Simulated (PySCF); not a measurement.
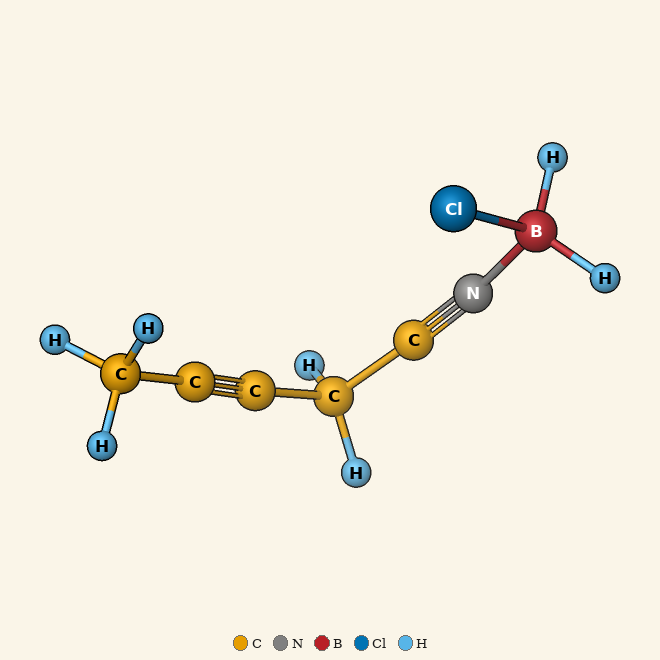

The geometry was computed by an optimisation with GFN2-xTB. No frequency run is at hand to confirm it as a minimum. Method: CAM-B3LYP/def2-SVPD, gas phase (PySCF 2.14.0). Excitations: vertical, linear response.

Computed properties:

The species is C5H7BClN (`CC#CCC#[N+][BH2-]Cl`).
- dipole moment: 7.94 D
- HOMO energy (Kohn–Sham orbital): −8.36 eV
- LUMO energy (Kohn–Sham orbital): −0.14 eV
- HOMO–LUMO gap: 8.22 eV
- mean static polarisability: 95.9 bohr³
- lowest vertical singlet excitation: 5.16 eV
- its oscillator strength: 0.000
- brightest of the 8 lowest singlets: 5.86 eV
- its oscillator strength: 0.06

The geometry is semi-empirical. Around B such bond lengths and angles can be off by a tenth of an ångström or more and by several degrees, and values that hang on the shape move with them.

The TDDFT CAM-B3LYP/def2-SVPD run behind this (15 atoms in its input) took 84 s of wall time on one thread of Arm Neoverse N1, with a peak memory of 1 GiB. The host was shared with other jobs.
